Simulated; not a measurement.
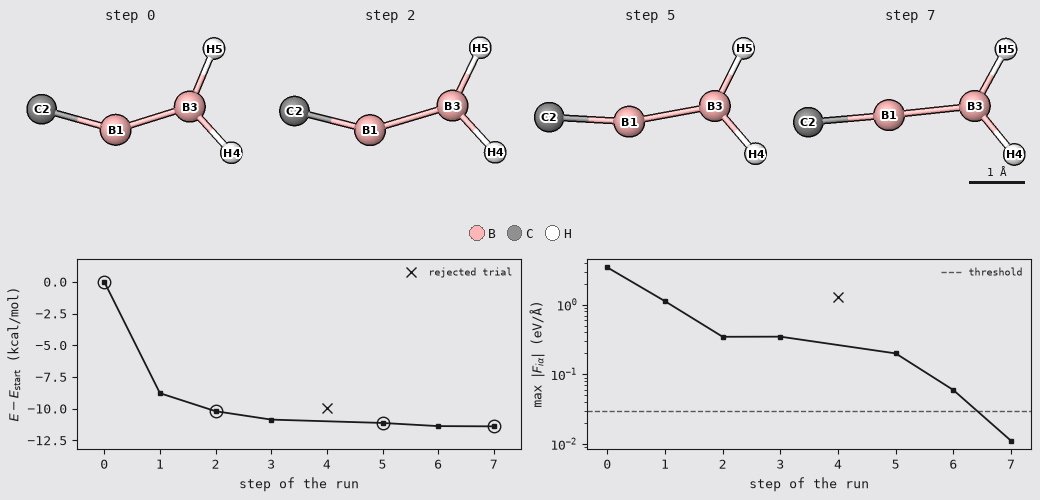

Frames of a relaxation of CH2B2, marked on the history of the run. The picture is a ball-and-stick view, seen at a tilt.

Computed with RKS PBE-D4/def2-SVP. Settings: force threshold 0.03 eV/Å; at most 250 steps.

Question: What happens along the run?

Answer: C2 moves most after the best rigid fit: 0.34 Å. By element the largest moves are C 0.34 Å, B 0.32 Å, H 0.22 Å. Among the contacts that change: B1–B3 1.425 → 1.589 Å, B1–C2 1.447 → 1.495 Å, B3–H5 1.196 → 1.224 Å, B3–H4 1.211 → 1.223 Å. Bond angles that change, for instance: C2–B1–B3 145.5° → 178.8°, B1–B3–H4 113.8° → 123.2°, B1–B3–H5 127.7° → 121.7°. The energy falls by 11.4 kcal/mol in 6 accepted moves (7 points after the start). Largest force component: 3.4 eV/Å at the start, 0.011 eV/Å at the end. The line search rejected the trial step at point 4 of the run, counted from 0. From step 0 to 2: C2 moves most (0.14 Å), energy −10.2 kcal/mol. From step 2 to 5: B1 moves most (0.17 Å), energy −0.93 kcal/mol. From step 5 to 7: B1 moves most (0.13 Å), energy −0.27 kcal/mol.

```csv
step,"E − E(0), kcal/mol","largest force component, eV/Å",note
0,0.00,3.4341,
1,-8.78,1.1237,
2,-10.20,0.3466,
3,-10.86,0.3481,
4,-9.91,1.3013,rejected
5,-11.12,0.2001,
6,-11.37,0.0596,
7,-11.39,0.0111,
```

The run behind this (5 atoms in its input) needed 9 s of wall time on 2 threads of Intel Xeon at 2.5 GHz. Command: `dft run in.yaml --threads 2 --pin off --events-out ev --progress --plain --max-ram 4352MiB`. The host was shared, so the time is rough. The program was a development build.
